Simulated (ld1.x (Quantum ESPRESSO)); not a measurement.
Pseudopotential generation, with input and output: W

System: tungsten (W, Z = 74), core [Kr] 4d10, reference valence 4f14 5s2 5p6 5d4 6s2 6p0, valence charge 28.
Method: PAW potential, PBEsol, scalar-relativistic, made with ld1.x (Quantum ESPRESSO) 7.5.

**Input file**
```
 &input
   title='W', zed=74., rel=1, dft='PBESOL', iswitch=3,
   config='[Xe] 4f14 5d4 6s2 6p0',
   nld=4, rlderiv=2.55, eminld=-8.0, emaxld=5.0, deld=0.04
 /
 &inputp
   pseudotype=3, lpaw=.true., tm=.true., lloc=-1, rcloc=1.30,
   nlcc=.true., new_core_ps=.true., rcore=1.10,
   which_augfun='BESSEL', rmatch_augfun=0.90,
   file_pseudopw='W.UPF', file_wfcaegen='ae.wfc', file_wfcncgen='nc.wfc', file_beta='beta', file_chi='chi', file_wfcusgen='us.wfc'
 /
8
5S  1  0   2.00   0.00  1.80  2.10  0.0
6S  2  0   2.00   0.00  1.80  2.10  0.0
5P  2  1   6.00   0.00  1.80  2.35  0.0
6P  3  1   0.00   0.00  1.80  2.35  0.0
5D  3  2   4.00   0.00  2.10  2.35  0.0
5D  3  2   0.00   1.28  2.10  2.35  0.0
4F  4  3  14.00   0.00  0.90  1.20  0.0
4F  4  3   0.00   1.95  0.90  1.20  0.0
 &test
   configts(1)='4f14 5s2 5p6 5d4 6s2 6p0'
 /
```

**Input of the test run**
```
 &input
   title='W', zed=74., rel=1, dft='PBESOL', iswitch=2,
   config='[Xe] 4f14 5d4 6s2 6p0'
 /
 &test
   file_pseudo='W.UPF', nconf=8,
   configts(1)='4f14 5s2 5p6 5d4 6s2 6p0',
   configts(2)='4f14 5s2 5p6 5d4 6s1 6p0',
   configts(3)='4f14 5s2 5p6 5d4 6s0 6p0',
   configts(4)='4f14 5s2 5p6 5d3 6s0 6p0',
   configts(5)='4f14 5s2 5p6 5d5 6s1 6p0',
   configts(6)='4f14 5s2 5p6 5d4 6s1.5 6p0',
   configts(7)='4f14 5s2 5p6 5d4.5 6s1.5 6p0',
   configts(8)='4f14 5s2 5p6 5d4 6s0 6p2'
 /
```

Hardware: 1 CPU thread, shared host.

Launched with:
```bash
ld1.x < W.in > W.out
```

**Output**
```
     Program LD1 v.7.5
     --------------------------- All-electron run ----------------------------

     W
     scalar relativistic calculation

     atomic number is 74.00
     dft =PBESOL   lsd =0 sic =0 latt =0  beta=0.20 tr2=1.0E-14
     Exchange-correlation= PBESOL
                           (   1   4  10   8   0   0   0)
     mesh =1273 r(mesh) =  99.08072 a.u. xmin = -7.00 dx = 0.01250
     1 Ry =  13.60569312 eV, c = 137.03599908

     n l     nl                  e(Ry)          e(Ha)          e(eV)
     1 0     1S 1( 2.00)     -5106.1401     -2553.0700    -69472.5750
     2 0     2S 1( 2.00)      -881.3270      -440.6635    -11991.0646
     2 1     2P 1( 6.00)      -770.7920      -385.3960    -10487.1593
     3 0     3S 1( 2.00)      -202.9587      -101.4793     -2761.3933
     3 1     3P 1( 6.00)      -170.2322       -85.1161     -2316.1277
     4 0     4S 1( 2.00)       -41.8458       -20.9229      -569.3409
     4 1     4P 1( 6.00)       -31.1112       -15.5556      -423.2890
     3 2     3D 1(10.00)      -132.5923       -66.2962     -1804.0105
     5 0     5S 1( 2.00)        -5.8143        -2.9071       -79.1074
     5 1     5P 1( 6.00)        -3.1767        -1.5883       -43.2212
     4 2     4D 1(10.00)       -17.5123        -8.7561      -238.2667
     4 3     4F 1(14.00)        -2.4430        -1.2215       -33.2382
     5 2     5D 1( 4.00)        -0.3316        -0.1658        -4.5117
     6 0     6S 1( 2.00)        -0.4223        -0.2112        -5.7458
     6 1     6P 1( 0.00)        -0.0979        -0.0489        -1.3315

     final scf error:  2.3E-15 reached in  33 iterations

     Etot =  -32275.537659 Ry,  -16137.768830 Ha, -439131.060773 eV

     Ekin =   35567.121355 Ry,   17783.560677 Ha,  483915.338422 eV
     Encl =  -79818.466412 Ry,  -39909.233206 Ha,-1085985.559547 eV
     Eh   =   12611.683664 Ry,    6305.841832 Ha,  171590.697692 eV
     Exc  =    -635.876266 Ry,    -317.938133 Ha,   -8651.537340 eV

     normalization and overlap integrals

     s(1S/1S) =  1.000000  <r> =   0.0183  <r2> =    0.0005  r(max) =   0.0115
     s(2S/2S) =  1.000000  <r> =   0.0776  <r2> =    0.0071  r(max) =   0.0653
     s(2P/2P) =  1.000000  <r> =   0.0694  <r2> =    0.0059  r(max) =   0.0541
     s(3S/3S) =  1.000000  <r> =   0.2011  <r2> =    0.0462  r(max) =   0.1842
     s(3P/3P) =  1.000000  <r> =   0.2014  <r2> =    0.0470  r(max) =   0.1842
     s(4S/4S) =  1.000000  <r> =   0.4496  <r2> =    0.2282  r(max) =   0.4204
     s(4P/4P) =  1.000000  <r> =   0.4781  <r2> =    0.2601  r(max) =   0.4419
     s(3D/3D) =  1.000000  <r> =   0.1824  <r2> =    0.0390  r(max) =   0.1490
     s(5S/5S) =  1.000000  <r> =   1.0667  <r2> =    1.2791  r(max) =   0.9593
     s(5P/5P) =  1.000000  <r> =   1.2493  <r2> =    1.7719  r(max) =   1.0870
     s(4D/4D) =  1.000000  <r> =   0.5115  <r2> =    0.3032  r(max) =   0.4531
     s(4F/4F) =  1.000000  <r> =   0.6078  <r2> =    0.4646  r(max) =   0.4310
     s(5D/5D) =  1.000000  <r> =   2.0716  <r2> =    5.2601  r(max) =   1.4858
     s(6S/6S) =  1.000000  <r> =   3.1621  <r2> =   11.4190  r(max) =   2.6404
     s(6P/6P) =  1.000000  <r> =   4.7859  <r2> =   27.0086  r(max) =   3.7004

     ------------------------ End of All-electron run ------------------------

     --------------------- Generating PAW atomic setup --------------------

      Generating local potential from pseudized AE potential:
      Matching radius rcloc =   1.3000

      Local pseudo, rcloc= 1.311 Estimated cut-off energy=    14.56 Ry

      Computing core charge for nlcc:

       r > 1.10 : true rho core
      Core charge pseudized with two Bessel functions
      Integrated core pseudo-charge :   5.55
      Wfc-us  5S rcutus= 2.108  Estimated cut-off energy=    13.11 Ry
      Wfc-us  6S rcutus= 2.108  Estimated cut-off energy=    26.69 Ry
      Wfc-us  5P rcutus= 2.330  Estimated cut-off energy=    16.22 Ry
      Wfc-us  6P rcutus= 2.330  Estimated cut-off energy=    30.40 Ry
      Wfc-us  5D rcutus= 2.330  Estimated cut-off energy=    21.27 Ry
      Wfc-us  5D rcutus= 2.330  Estimated cut-off energy=    36.01 Ry
      Wfc-us  4F rcutus= 1.186  Estimated cut-off energy=   115.12 Ry
      Wfc-us  4F rcutus= 1.186  Estimated cut-off energy=    97.24 Ry

     Required augmentation: BESSEL   radius:    0.900000
     Suggested rho cutoff for augmentation: 190.37 Ry

     Estimated PAW energy =-1299.588730 Ryd

     The PAW screened D coefficients
     5.78523     9.12546     0.00000     0.00000     0.00000     0.00000
     0.00000     0.00000
     9.12546     8.68685     0.00000     0.00000     0.00000     0.00000
     0.00000     0.00000
     0.00000     0.00000    -0.52522     2.09692     0.00000     0.00000
     0.00000     0.00000
     0.00000     0.00000     2.09692     1.96831     0.00000     0.00000
     0.00000     0.00000
     0.00000     0.00000     0.00000     0.00000     0.12475     0.43943
     0.00000     0.00000
     0.00000     0.00000     0.00000     0.00000     0.43943     0.43807
     0.00000     0.00000
     0.00000     0.00000     0.00000     0.00000     0.00000     0.00000
    -4.71104    -0.61607
     0.00000     0.00000     0.00000     0.00000     0.00000     0.00000
    -0.61607     0.62080

     The PAW descreened D coefficients (US)
    12.52849    -7.08683     0.00000     0.00000     0.00000     0.00000
     0.00000     0.00000
    -7.08683    -8.14269     0.00000     0.00000     0.00000     0.00000
     0.00000     0.00000
     0.00000     0.00000    21.32761    -8.10777     0.00000     0.00000
     0.00000     0.00000
     0.00000     0.00000    -8.10777   -10.35121     0.00000     0.00000
     0.00000     0.00000
     0.00000     0.00000     0.00000     0.00000     6.96846     1.28686
     0.00000     0.00000
     0.00000     0.00000     0.00000     0.00000     1.28686    -3.42752
     0.00000     0.00000
     0.00000     0.00000     0.00000     0.00000     0.00000     0.00000
    19.75899    11.94714
     0.00000     0.00000     0.00000     0.00000     0.00000     0.00000
    11.94714     6.64012

     ------------------- End of pseudopotential generation -------------------

     --------------------------- All-electron run ----------------------------

     W
     scalar relativistic calculation

     atomic number is 74.00
     dft = SLA  PW   PSX  PSC   lsd =0 sic =0 latt =0  beta=0.20 tr2=1.0E-14
     Exchange-correlation=  SLA  PW   PSX  PSC
                           (   1   4  10   8   0   0   0)
     mesh =1273 r(mesh) =  99.08072 a.u. xmin = -7.00 dx = 0.01250
     1 Ry =  13.60569312 eV, c = 137.03599908

     n l     nl                  e(Ry)          e(Ha)          e(eV)
     1 0     1S 1( 2.00)     -5106.1401     -2553.0700    -69472.5750
     2 0     2S 1( 2.00)      -881.3270      -440.6635    -11991.0646
     2 1     2P 1( 6.00)      -770.7920      -385.3960    -10487.1593
     3 0     3S 1( 2.00)      -202.9587      -101.4793     -2761.3933
     3 1     3P 1( 6.00)      -170.2322       -85.1161     -2316.1277
     4 0     4S 1( 2.00)       -41.8458       -20.9229      -569.3409
     4 1     4P 1( 6.00)       -31.1112       -15.5556      -423.2890
     3 2     3D 1(10.00)      -132.5923       -66.2962     -1804.0105
     5 0     5S 1( 2.00)        -5.8143        -2.9071       -79.1074
     5 1     5P 1( 6.00)        -3.1767        -1.5883       -43.2212
     4 2     4D 1(10.00)       -17.5123        -8.7561      -238.2667
     4 3     4F 1(14.00)        -2.4430        -1.2215       -33.2382
     5 2     5D 1( 4.00)        -0.3316        -0.1658        -4.5117
     6 0     6S 1( 2.00)        -0.4223        -0.2112        -5.7458
     6 1     6P 1( 0.00)        -0.0979        -0.0489        -1.3315

     final scf error:  2.3E-15 reached in  33 iterations

     Etot =  -32275.537659 Ry,  -16137.768830 Ha, -439131.060773 eV

     Ekin =   35567.121355 Ry,   17783.560677 Ha,  483915.338422 eV
     Encl =  -79818.466412 Ry,  -39909.233206 Ha,-1085985.559547 eV
     Eh   =   12611.683664 Ry,    6305.841832 Ha,  171590.697692 eV
     Exc  =    -635.876266 Ry,    -317.938133 Ha,   -8651.537340 eV

     normalization and overlap integrals

     s(1S/1S) =  1.000000  <r> =   0.0183  <r2> =    0.0005  r(max) =   0.0115
     s(2S/2S) =  1.000000  <r> =   0.0776  <r2> =    0.0071  r(max) =   0.0653
     s(2P/2P) =  1.000000  <r> =   0.0694  <r2> =    0.0059  r(max) =   0.0541
     s(3S/3S) =  1.000000  <r> =   0.2011  <r2> =    0.0462  r(max) =   0.1842
     s(3P/3P) =  1.000000  <r> =   0.2014  <r2> =    0.0470  r(max) =   0.1842
     s(4S/4S) =  1.000000  <r> =   0.4496  <r2> =    0.2282  r(max) =   0.4204
     s(4P/4P) =  1.000000  <r> =   0.4781  <r2> =    0.2601  r(max) =   0.4419
     s(3D/3D) =  1.000000  <r> =   0.1824  <r2> =    0.0390  r(max) =   0.1490
     s(5S/5S) =  1.000000  <r> =   1.0667  <r2> =    1.2791  r(max) =   0.9593
     s(5P/5P) =  1.000000  <r> =   1.2493  <r2> =    1.7719  r(max) =   1.0870
     s(4D/4D) =  1.000000  <r> =   0.5115  <r2> =    0.3032  r(max) =   0.4531
     s(4F/4F) =  1.000000  <r> =   0.6078  <r2> =    0.4646  r(max) =   0.4310
     s(5D/5D) =  1.000000  <r> =   2.0716  <r2> =    5.2601  r(max) =   1.4858
     s(6S/6S) =  1.000000  <r> =   3.1621  <r2> =   11.4190  r(max) =   2.6404
     s(6P/6P) =  1.000000  <r> =   4.7859  <r2> =   27.0086  r(max) =   3.7004

     ------------------------ End of All-electron run ------------------------

     Computing logarithmic derivative in   2.55922
     Computing logarithmic derivative in   2.55922
     Computing the partial wave expansion
     R is outside the sphere for l=    0 j= 0.00
     R is outside the sphere for l=    0 j= 0.00
     R is outside the sphere for l=    1 j= 0.00
     R is outside the sphere for l=    1 j= 0.00
     R is outside the sphere for l=    2 j= 0.00
     R is outside the sphere for l=    2 j= 0.00
     R is outside the sphere for l=    3 j= 0.00
     R is outside the sphere for l=    3 j= 0.00

     ---------------------- Testing the pseudopotential ----------------------

     W
     scalar relativistic calculation

     atomic number is 74.00   valence charge is 28.00
     dft = SLA  PW   PSX  PSC   lsd =0 sic =0 latt =0  beta=0.20 tr2=1.0E-14
     mesh =1273 r(mesh) =  99.08072 xmin = -7.00 dx = 0.01250

     n l     nl             e AE (Ry)        e PS (Ry)    De AE-PS (Ry)
     4 3     4F   1(14.00)       -2.44296       -2.44279       -0.00017
     1 0     5S   1( 2.00)       -5.81428       -5.81419       -0.00010
     2 1     5P   1( 6.00)       -3.17670       -3.17661       -0.00008
     3 2     5D   1( 4.00)       -0.33160       -0.33157       -0.00003
     2 0     6S   1( 2.00)       -0.42231       -0.42231        0.00001
     3 1     6P   1( 0.00)       -0.09787       -0.09787        0.00000

     eps = 2.2E-15  iter = 16

     Etot =  -32275.537659 Ry,  -16137.768830 Ha, -439131.060773 eV
     Etotps = -1299.588574 Ry,    -649.794287 Ha,  -17681.803326 eV

     Ekin =    1282.458879 Ry,     641.229439 Ha,   17448.741947 eV
     Encl =   -2643.381032 Ry,   -1321.690516 Ha,  -35965.031126 eV
     Ehrt =     697.210219 Ry,     348.605109 Ha,    9486.028279 eV
     Ecxc =    -635.876640 Ry,    -317.938320 Ha,   -8651.542426 eV
     (Ecc =     -11.477625 Ry,      -5.738812 Ha,    -156.161041 eV)

     ---------------------- End of pseudopotential test ----------------------
```

**Output of the test run (extracts)**
```
     ---------------------- Testing the pseudopotential ----------------------

     W
     scalar relativistic calculation

     atomic number is 74.00   valence charge is 28.00
     dft =SLA  PW   PSX  PSC   lsd =0 sic =0 latt =0  beta=0.20 tr2=1.0E-14
     mesh =1273 r(mesh) =  99.08072 xmin = -7.00 dx = 0.01250

     n l     nl             e AE (Ry)        e PS (Ry)    De AE-PS (Ry)
     4 3     4F   1(14.00)       -2.44296       -2.44279       -0.00017
     1 0     5S   1( 2.00)       -5.81428       -5.81419       -0.00010
     2 1     5P   1( 6.00)       -3.17670       -3.17661       -0.00008
     3 2     5D   1( 4.00)       -0.33160       -0.33157       -0.00003
     2 0     6S   1( 2.00)       -0.42231       -0.42231        0.00001
     3 1     6P   1( 0.00)       -0.09787       -0.09787        0.00000

     eps = 1.4E-15  iter = 17

     Etot =  -32275.537659 Ry,  -16137.768830 Ha, -439131.060774 eV
     Etotps = -1299.588573 Ry,    -649.794287 Ha,  -17681.803316 eV

     Ekin =    1282.458880 Ry,     641.229440 Ha,   17448.741962 eV
     Encl =   -2643.381032 Ry,   -1321.690516 Ha,  -35965.031123 eV
     Ehrt =     697.210218 Ry,     348.605109 Ha,    9486.028271 eV
     Ecxc =    -635.876640 Ry,    -317.938320 Ha,   -8651.542426 eV
     (Ecc =     -11.477625 Ry,      -5.738812 Ha,    -156.161041 eV)

     ---------------------- End of pseudopotential test ----------------------

     ---------------------- Testing the pseudopotential ----------------------

     W
     scalar relativistic calculation

     atomic number is 74.00   valence charge is 28.00
     dft =SLA  PW   PSX  PSC   lsd =0 sic =0 latt =0  beta=0.20 tr2=1.0E-14
     mesh =1273 r(mesh) =  99.08072 xmin = -7.00 dx = 0.01250

     n l     nl             e AE (Ry)        e PS (Ry)    De AE-PS (Ry)
     4 3     4F   1(14.00)       -2.99442       -2.94025       -0.05417  !
     1 0     5S   1( 2.00)       -6.36615       -6.34176       -0.02439  !
     2 1     5P   1( 6.00)       -3.73018       -3.70926       -0.02093  !
     3 2     5D   1( 4.00)       -0.86540       -0.85979       -0.00561  !
     2 0     6S   1( 1.00)       -0.89848       -0.90493        0.00645  !
     3 1     6P   1( 0.00)       -0.49824       -0.50594        0.00770  !

     eps = 5.4E-15  iter = 38

     Etot =  -32274.881712 Ry,  -16137.440856 Ha, -439122.136149 eV
     Etotps = -1298.929528 Ry,    -649.464764 Ha,  -17672.836551 eV
     dEtot_ae =       0.655948 Ry
     dEtot_ps =       0.659045 Ry,   Delta E=      -0.003097 Ry

     Ekin =    1285.154919 Ry,     642.577460 Ha,   17485.423444 eV
     Encl =   -2631.515089 Ry,   -1315.757544 Ha,  -35803.586747 eV
     Ehrt =     683.070512 Ry,     341.535256 Ha,    9293.647768 eV
     Ecxc =    -635.639871 Ry,    -317.819935 Ha,   -8648.321016 eV
     (Ecc =     -11.477625 Ry,      -5.738812 Ha,    -156.161041 eV)

     ---------------------- End of pseudopotential test ----------------------
```

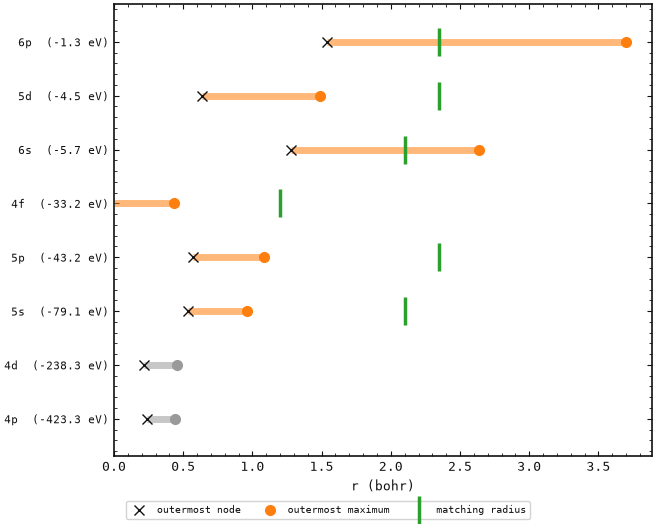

Outer shells of the all-electron reference atom: each bar runs from the outermost node (or the nucleus) to the outermost maximum of u(r); the tick is the radius chosen for the pseudo-wave. Shells without a tick have no pseudo-wave of their own. Levels, nodes and maxima are from ld1.x, scalar-relativistic.

- Radii against the shells: 5s: 2.10 bohr, outside the maximum; 5p: 2.35 bohr, outside the maximum; 4f: 1.20 bohr, outside the maximum; 6s: 2.10 bohr, between node and maximum; 5d: 2.35 bohr, outside the maximum; 6p: 2.35 bohr, between node and maximum. The s, p and d channels couldn't be tested for ghost states or cutoffs, since the overlap operator isn't positive definite there.

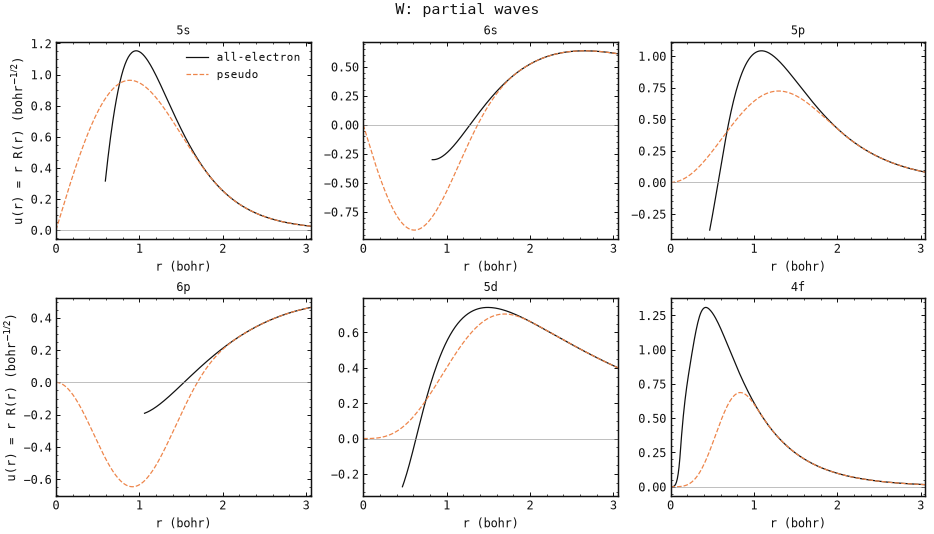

Partial waves u(r) = r R(r), all-electron (solid) and pseudo (dashed). The innermost oscillations of some all-electron curves aren't drawn. Reference configuration 4f14 5s2 5p6 5d4 6s2 6p0.

- Matching radii: 5s at 2.10 bohr; 6s at 2.10 bohr; 5p at 2.35 bohr; 6p at 2.35 bohr; 5d at 2.35 bohr; 4f at 1.20 bohr. The curves merge smoothly, so the plot gives these only roughly.
- Nodes of the pseudo-waves: 5s has no node; 6s has a node at about 1.4 bohr; 5p has no node; 6p has a node at about 1.7 bohr; 5d has no node; 4f has no node. A node in 6s and 6p is allowed, since a lower shell of the same l is also in the valence. The potential isn't sound: its overlap operator has a negative eigenvalue, -0.45.

**Key numbers**

- outcome: generated, but the overlap operator is not positive, so unusable
- configuration tests: test run stopped at test 2 of 7 (negative rho)
- lowest eigenvalue of the overlap operator S in a Bessel basis (separate test): -0.45 (p channel); it is negative, so in a basis up to 400 Ry S is not positive definite
- largest excitation error among the tests solved: -42 meV (all-electron minus pseudo) for 4f14 5s2 5p6 5d4 6s1 6p0
- range over which the phases arctan(r u′/u) at the test radius agree within 0.05 rad (a looser test near the poles than one of phase shifts): s: up to about 1.5 Ry; d: up to about 2.8 Ry; f: over the whole range computed; p: not judged
- wall time: 1.6 s

**Remarks**

The scattering phases part by more than π/2 and stay apart in s from about 3.3 Ry: a level there is either far displaced or one that only the pseudo-atom has. The s, p and d channels couldn't be tested for ghost states or cutoffs, since the overlap operator isn't positive definite there.
